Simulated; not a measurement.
```yaml
crystal:
  periodic: [false, false, false]
  atoms:
    - {symbol: C, position_ang: [-0.712550, 0.522846, -0.284795]}
    - {symbol: Al, position_ang: [0.858865, -0.505358, 0.196234]}
    - {symbol: Cl, position_ang: [0.694000, -2.007105, 1.663341]}
    - {symbol: H, position_ang: [-0.540114, 1.590382, -0.111899]}
    - {symbol: H, position_ang: [-1.599284, 0.225457, 0.277931]}
    - {symbol: H, position_ang: [-0.932338, 0.413281, -1.351924]}
    - {symbol: H, position_ang: [2.243707, -0.314339, -0.413152]}
basis:
  gaussian: {orbitals: def2-TZVPP}
hamiltonian: {xc: r2scan, dispersion: d4}
```

Geometry: relaxed with PBE0-D4/def2-TZVP with one coordinate held away from its value at the minimum.

What structure does this define?

The molecule is CH₄AlCl. Its SMILES string is `[CH3][AlH][Cl]`. Coordination: 1 C tetrahedral; 1 Al trigonal planar.

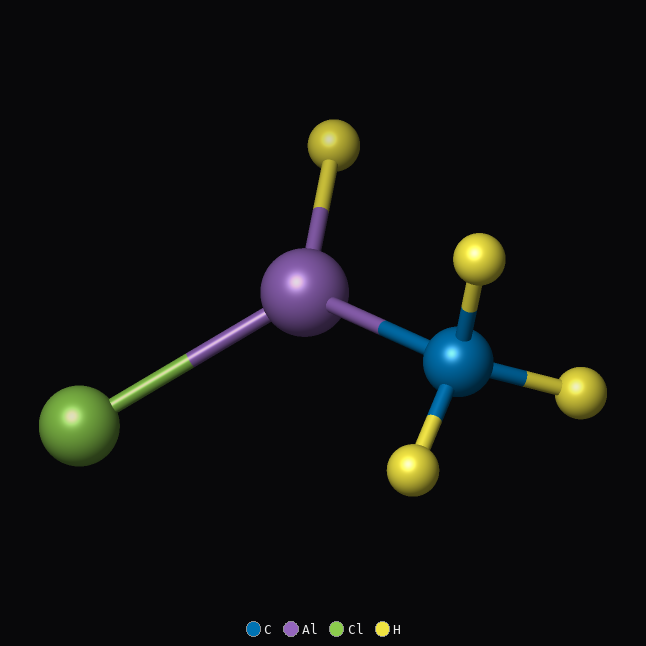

Simulated data, not a measurement (program: the program).

The run behind this (7 atoms in its input) took 3.7 s of wall time on 2 threads (processor not recorded). The program was a development build.
